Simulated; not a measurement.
## Geometry relaxation of C2H3AlF

- system: C2H3AlF, multiplicity 2
- method: r2SCAN/def2-SVP, UKS

Figures and captions count atoms from 1; the log counts them from 0 in places.

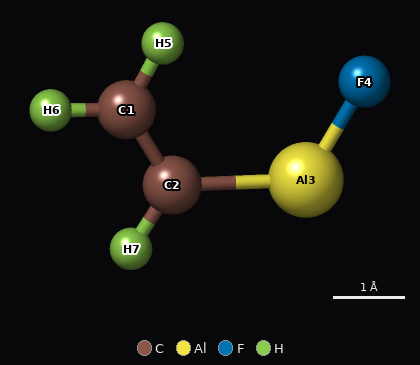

*The starting structure (ball-and-stick view, seen at a tilt; atoms are numbered from 1 in the order of the input). Sticks mark near contacts.*

Bond lengths as drawn: Al–C 1.92 Å, Al–F 1.64 Å, C–C 1.33 Å and C–H 1.09 Å.

Results in brief

```tsv
quantity	value
outcome	converged
total energy	−419.961822 hartree
basis functions	75
largest force	0.003 eV/Å
⟨S²⟩	0.754
SCF solution under orbital rotations	stable
dipole moment	1.65 D
hardware	1 thread of Arm Neoverse V1, 24 GiB of memory available, shared host
wall time	72 s
peak memory	0.19 GiB
```

The input
```yaml
crystal:
  periodic: [false, false, false]
  atoms:
    - {symbol: C, position_ang: [0.445300, 0.001300, 1.323800]}
    - {symbol: C, position_ang: [-0.228200, -0.569400, 0.322600]}
    - {symbol: Al, position_ang: [-0.280600, 0.251400, -1.407900]}
    - {symbol: F, position_ang: [0.509600, 1.669800, -1.660300]}
    - {symbol: H, position_ang: [0.981300, 0.938700, 1.198400]}
    - {symbol: H, position_ang: [0.494600, -0.438800, 2.317600]}
    - {symbol: H, position_ang: [-0.739400, -1.508200, 0.528100]}
basis:
  gaussian:
    orbitals: def2-SVP
magnetization:
  spin_polarized: true
  initial_magnetization: 1
hamiltonian:
  xc: {name: r2SCAN}
relax: {}
```

Command:
```bash
dft run input.yaml --threads 1 --pin off --max-ram 3480MiB --events-out events.jsonl --progress --plain --runs-dir runs
```

The program's output
```
The last accepted step is kept in runs//last_step.txt (removed where the run ends without a failure and the disk answers)
Functional definition: r2SCAN
  name "r2SCAN"
  parameter k0 = 0.174
  parameter k1 = 0.065
  parameter a1 = 4.9479
  exchange = r2scan_x(k0 = k0, k1 = k1, a1 = a1)
  correlation = r2scan_c
831 factors; their error is unknown
mean field evaluation 1: about -11407.6623 eV, gradient 5.3e1 eV
mean field evaluation 2: about -11278.6129 eV, gradient 1.3e2 eV
mean field evaluation 4: about -11426.0511 eV, gradient 2.0e1 eV
mean field evaluation 8: about -11427.7242 eV, gradient 1.6e-1 eV
mean field evaluation 16: about -11427.6782 eV, gradient 1.9e-3 eV
mean field -11427.67824247 eV, -419.9594294524 hartree, gradient 7.0e-6 eV, S^2 0.753128; 0 other end points of the search recorded, 0 dependent functions left out
the calculation of the forces begins
reference -11427.67825713 eV, -419.9594299911 hartree; 19, 18 occupied and 56, 57 virtual orbitals, 831 factors
relax step   1: F+E_penalty+E_count = -11427.67824247 eV  Δ(F+E_penalty+E_count) = +0.000e0 eV  max|allowed force component| = 8.734e-1 eV/Å  Δτ_max = 0.0000 Å  (37 SCF iters, accepted)
these checks for a lower state are left out or cut short: starts, cluster_reference, orbital_swaps, neighbouring_geometries, increment
831 factors; their error is unknown
mean field -11427.72703506 eV, -419.9612225467 hartree, gradient 1.4e-5 eV, S^2 0.753413; 0 other end points of the search recorded, 0 dependent functions left out
the calculation of the forces begins
reference -11427.72704954 eV, -419.9612230789 hartree; 19, 18 occupied and 56, 57 virtual orbitals, 831 factors
relax step   2: F+E_penalty+E_count = -11427.72703506 eV  Δ(F+E_penalty+E_count) = -4.879e-2 eV  max|allowed force component| = 4.435e-1 eV/Å  Δτ_max = 0.0555 Å  (37 SCF iters, accepted)
these checks for a lower state are left out or cut short: starts, cluster_reference, orbital_swaps, neighbouring_geometries, increment
831 factors; their error is unknown
mean field evaluation 32: about -11427.7846 eV, gradient 7.3e-2 eV
mean field -11427.74111050 eV, -419.9617398098 hartree, gradient 2.2e-5 eV, S^2 0.753737; 0 other end points of the search recorded, 0 dependent functions left out
the calculation of the forces begins
reference -11427.74112473 eV, -419.9617403325 hartree; 19, 18 occupied and 56, 57 virtual orbitals, 831 factors
relax step   3: F+E_penalty+E_count = -11427.74111050 eV  Δ(F+E_penalty+E_count) = -1.408e-2 eV  max|allowed force component| = 1.434e-1 eV/Å  Δτ_max = 0.1051 Å  (37 SCF iters, accepted)
these checks for a lower state are left out or cut short: starts, cluster_reference, orbital_swaps, neighbouring_geometries, increment
831 factors; their error is unknown
mean field -11427.74192941 eV, -419.9617699040 hartree, gradient 2.6e-5 eV, S^2 0.753713; 0 other end points of the search recorded, 0 dependent functions left out
the calculation of the forces begins
reference -11427.74194365 eV, -419.9617704275 hartree; 19, 18 occupied and 56, 57 virtual orbitals, 831 factors
relax step   4: F+E_penalty+E_count = -11427.74192941 eV  Δ(F+E_penalty+E_count) = -8.189e-4 eV  max|allowed force component| = 1.119e-1 eV/Å  Δτ_max = 0.0133 Å  (38 SCF iters, accepted)
these checks for a lower state are left out or cut short: starts, cluster_reference, orbital_swaps, neighbouring_geometries, increment
831 factors; their error is unknown
mean field -11427.74274964 eV, -419.9618000469 hartree, gradient 1.8e-5 eV, S^2 0.753715; 0 other end points of the search recorded, 0 dependent functions left out
the calculation of the forces begins
reference -11427.74276387 eV, -419.9618005700 hartree; 19, 18 occupied and 56, 57 virtual orbitals, 831 factors
relax step   5: F+E_penalty+E_count = -11427.74274964 eV  Δ(F+E_penalty+E_count) = -8.202e-4 eV  max|allowed force component| = 6.928e-2 eV/Å  Δτ_max = 0.0117 Å  (41 SCF iters, accepted)
these checks for a lower state are left out or cut short: starts, cluster_reference, orbital_swaps, neighbouring_geometries, increment
831 factors; their error is unknown
mean field -11427.74322125 eV, -419.9618173785 hartree, gradient 2.7e-5 eV, S^2 0.753689; 0 other end points of the search recorded, 0 dependent functions left out
the calculation of the forces begins
reference -11427.74323546 eV, -419.9618179007 hartree; 19, 18 occupied and 56, 57 virtual orbitals, 831 factors
relax step   6: F+E_penalty+E_count = -11427.74322125 eV  Δ(F+E_penalty+E_count) = -4.716e-4 eV  max|allowed force component| = 6.294e-2 eV/Å  Δτ_max = 0.0231 Å  (38 SCF iters, accepted)
these checks for a lower state are left out or cut short: starts, cluster_reference, orbital_swaps, neighbouring_geometries, increment
831 factors; their error is unknown
mean field evaluation 64: about -11427.7433 eV, gradient 1.8e-5 eV
mean field -11427.74332918 eV, -419.9618213446 hartree, gradient 1.8e-5 eV, S^2 0.753704; 0 other end points of the search recorded, 0 dependent functions left out
the calculation of the forces begins
reference -11427.74334339 eV, -419.9618218669 hartree; 19, 18 occupied and 56, 57 virtual orbitals, 831 factors
relax step   7: F+E_penalty+E_count = -11427.74332918 eV  Δ(F+E_penalty+E_count) = -1.079e-4 eV  max|allowed force component| = 2.063e-2 eV/Å  Δτ_max = 0.0028 Å  (31 SCF iters, accepted)
these checks for a lower state are left out or cut short: starts, cluster_reference, orbital_swaps, neighbouring_geometries, increment
831 factors; their error is unknown
mean field -11427.74333914 eV, -419.9618217106 hartree, gradient 8.9e-5 eV, S^2 0.753708; 0 other end points of the search recorded, 0 dependent functions left out
the calculation of the forces begins
reference -11427.74335335 eV, -419.9618222330 hartree; 19, 18 occupied and 56, 57 virtual orbitals, 831 factors
relax step   8: F+E_penalty+E_count = -11427.74333914 eV  Δ(F+E_penalty+E_count) = -9.960e-6 eV  max|allowed force component| = 2.555e-3 eV/Å  Δτ_max = 0.0007 Å  (26 SCF iters, accepted)
```

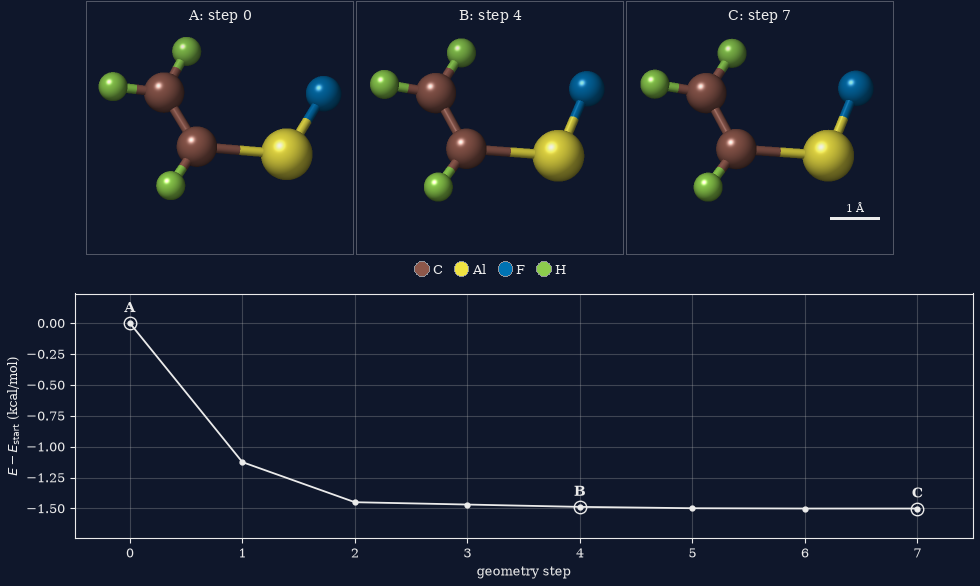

*Frames of the relaxation (ball-and-stick view, seen at a tilt) above the curves, on which the letters mark them (the first geometry is step 0 here and step 1 in the log).*

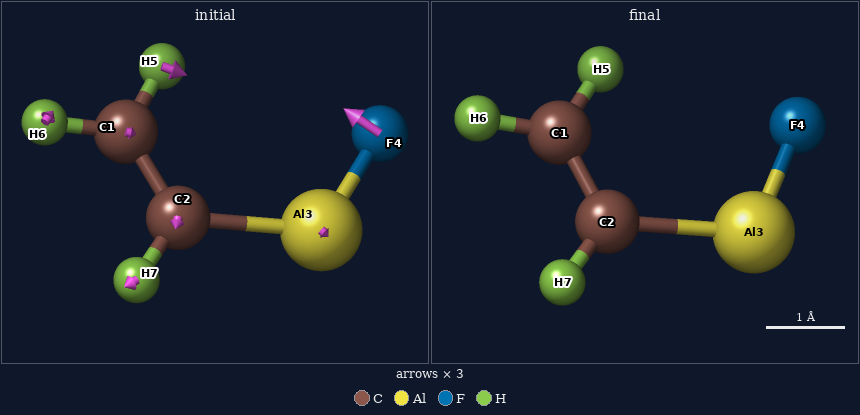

*Before (left) and after (right) the relaxation, at one scale (ball-and-stick view, seen at a tilt). The pink arrows give the displacements, magnified 3 times.*

The largest move after the best rigid fit is that of F4, 0.19 Å. Largest moves by element: F 0.19 Å, H 0.12 Å, C 0.06 Å, Al 0.04 Å. Among the contacts that change: C2–Al3 1.916 → 1.962 Å, Al3–F4 1.643 → 1.678 Å, C1–C2 1.335 → 1.347 Å, C1–H5 1.087 → 1.098 Å. Among the angles that change: C2–Al3–F4 119.7° → 112.4°, C1–C2–Al3 120.5° → 116.6°, Al3–C2–H7 121.8° → 125.0°. The energy falls by 1.50 kcal/mol in 7 geometry steps. Largest force component: 0.87 eV/Å at the start, 0.0026 eV/Å at the end. (Atoms are counted from 1 in the order of the input.)

```
831 factors; their error is unknown
mean field -11427.74333914 eV, -419.9618217106 hartree, gradient 8.9e-5 eV, S^2 0.753708; 1 other end points of the search recorded, 0 dependent functions left out
the calculation of the forces begins
reference -11427.74335335 eV, -419.9618222330 hartree; 19, 18 occupied and 56, 57 virtual orbitals, 831 factors
Total energy: -11427.74335335 eV, -419.9618222330 hartree
Atom 0 at     0.439072     0.015044     1.278683 Å, force     0.001408     0.001136     0.002555 eV/Å
Atom 1 at    -0.259099    -0.615868     0.315411 Å, force    -0.001599    -0.001805    -0.002065 eV/Å
Atom 2 at    -0.297668     0.244370    -1.447256 Å, force     0.000161     0.000424    -0.000054 eV/Å
Atom 3 at     0.573724     1.678171    -1.478017 Å, force    -0.000141    -0.000265    -0.000093 eV/Å
Atom 4 at     0.959353     0.962604     1.084994 Å, force     0.000319     0.000573    -0.000017 eV/Å
Atom 5 at     0.526911    -0.378130     2.302211 Å, force     0.000047     0.000099    -0.000180 eV/Å
Atom 6 at    -0.759693    -1.561393     0.566274 Å, force    -0.000195    -0.000162    -0.000146 eV/Å
Dipole moment:    -0.136110    -0.288079     0.127171 e Å
```

Trajectory as extended XYZ (Å, eV, eV/Å), 8 frames, from step=1 to step=8
```
7
Properties=species:S:1:pos:R:3:forces:R:3 step=1 energy=-11427.67824
C     0.4453    0.0013    1.3238    0.1541   0.1247   0.2437
C    -0.2282   -0.5694    0.3226   -0.1167  -0.1936   0.0072
Al   -0.2806    0.2514   -1.4079   -0.6375  -0.6726  -0.6967
F     0.5096    1.6698   -1.6603    0.5414   0.8734   0.0147
H     0.9813    0.9387    1.1984    0.2034   0.3520  -0.0415
H     0.4946   -0.4388    2.3176    0.0415  -0.1398   0.3946
H    -0.7394   -1.5082    0.5281   -0.1863  -0.3440   0.0781
7
Properties=species:S:1:pos:R:3:forces:R:3 step=2 energy=-11427.72703
C     0.4461    0.0068    1.3169    0.0124   0.0233  -0.0178
C    -0.2364   -0.5797    0.3170    0.0055  -0.0931   0.1970
Al   -0.2960    0.2431   -1.4397   -0.2973  -0.3279  -0.2973
F     0.5284    1.6729   -1.6082    0.2796   0.4435   0.0219
H     0.9828    0.9519    1.1777    0.0384   0.0821  -0.0330
H     0.5053   -0.4249    2.3236    0.0048  -0.0375   0.0904
H    -0.7476   -1.5253    0.5350   -0.0434  -0.0904   0.0387
7
Properties=species:S:1:pos:R:3:forces:R:3 step=3 energy=-11427.74111
C     0.4442    0.0127    1.2913   -0.0239   0.0467  -0.0575
C    -0.2512   -0.6023    0.3136   -0.0157  -0.0795   0.0807
Al   -0.3070    0.2377   -1.4616    0.1142   0.1434   0.0806
F     0.5635    1.6773   -1.5092   -0.0762  -0.1141  -0.0181
H     0.9690    0.9637    1.1177   -0.0261  -0.0601  -0.0096
H     0.5200   -0.3940    2.3121   -0.0034   0.0081  -0.0585
H    -0.7559   -1.5502    0.5584    0.0311   0.0555  -0.0176
7
Properties=species:S:1:pos:R:3:forces:R:3 step=4 energy=-11427.74193
C     0.4333    0.0176    1.2914    0.1119  -0.0505  -0.0488
C    -0.2544   -0.6080    0.3168   -0.0333  -0.0083   0.0157
Al   -0.2992    0.2425   -1.4526    0.0397   0.0550   0.0173
F     0.5645    1.6828   -1.5097   -0.0339  -0.0647   0.0150
H     0.9709    0.9579    1.1059   -0.0556   0.0087   0.0144
H     0.5228   -0.3916    2.3089   -0.0311   0.0311  -0.0055
H    -0.7553   -1.5563    0.5616    0.0023   0.0289  -0.0081
7
Properties=species:S:1:pos:R:3:forces:R:3 step=5 energy=-11427.74275
C     0.4355    0.0167    1.2868    0.0693  -0.0348  -0.0305
C    -0.2561   -0.6112    0.3165   -0.0201  -0.0002   0.0039
Al   -0.2987    0.2432   -1.4506    0.0291   0.0398   0.0131
F     0.5679    1.6814   -1.4986   -0.0256  -0.0483   0.0105
H     0.9668    0.9596    1.0985   -0.0357   0.0060   0.0068
H     0.5243   -0.3865    2.3066   -0.0197   0.0183  -0.0009
H    -0.7571   -1.5584    0.5631    0.0028   0.0192  -0.0028
7
Properties=species:S:1:pos:R:3:forces:R:3 step=6 energy=-11427.74322
C     0.4384    0.0142    1.2780    0.0095   0.0293  -0.0294
C    -0.2596   -0.6160    0.3137   -0.0017  -0.0346   0.0629
Al   -0.2963    0.2448   -1.4472   -0.0055  -0.0007  -0.0143
F     0.5738    1.6793   -1.4763    0.0021   0.0019   0.0012
H     0.9589    0.9618    1.0827   -0.0021  -0.0079   0.0108
H     0.5266   -0.3778    2.3018   -0.0031  -0.0039  -0.0018
H    -0.7592   -1.5615    0.5697    0.0008   0.0159  -0.0294
7
Properties=species:S:1:pos:R:3:forces:R:3 step=7 energy=-11427.74333
C     0.4386    0.0151    1.2788    0.0055   0.0029  -0.0136
C    -0.2593   -0.6158    0.3149    0.0010  -0.0068   0.0206
Al   -0.2973    0.2443   -1.4474    0.0003   0.0032  -0.0042
F     0.5735    1.6785   -1.4779   -0.0009  -0.0020   0.0002
H     0.9597    0.9623    1.0848   -0.0038  -0.0018   0.0022
H     0.5269   -0.3782    2.3021   -0.0026  -0.0010   0.0018
H    -0.7596   -1.5614    0.5670    0.0006   0.0055  -0.0070
7
Properties=species:S:1:pos:R:3:forces:R:3 step=8 energy=-11427.74334
C     0.4391    0.0150    1.2787    0.0014   0.0011   0.0026
C    -0.2591   -0.6159    0.3154   -0.0016  -0.0018  -0.0021
Al   -0.2977    0.2444   -1.4473    0.0002   0.0004  -0.0001
F     0.5737    1.6782   -1.4780   -0.0001  -0.0003  -0.0001
H     0.9594    0.9626    1.0850    0.0003   0.0006   0.0000
H     0.5269   -0.3781    2.3022    0.0000   0.0001  -0.0002
H    -0.7597   -1.5614    0.5663   -0.0002  -0.0002  -0.0001
```

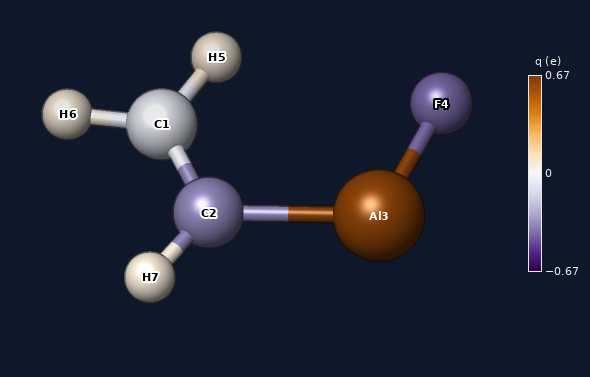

*Mulliken charges, as the colour of each atom (ball-and-stick view, seen at a tilt; atoms are numbered from 1 in the order of the input).*

By element: C −0.36 to −0.05, Al +0.63, F −0.42 and H +0.06 to +0.07 e.
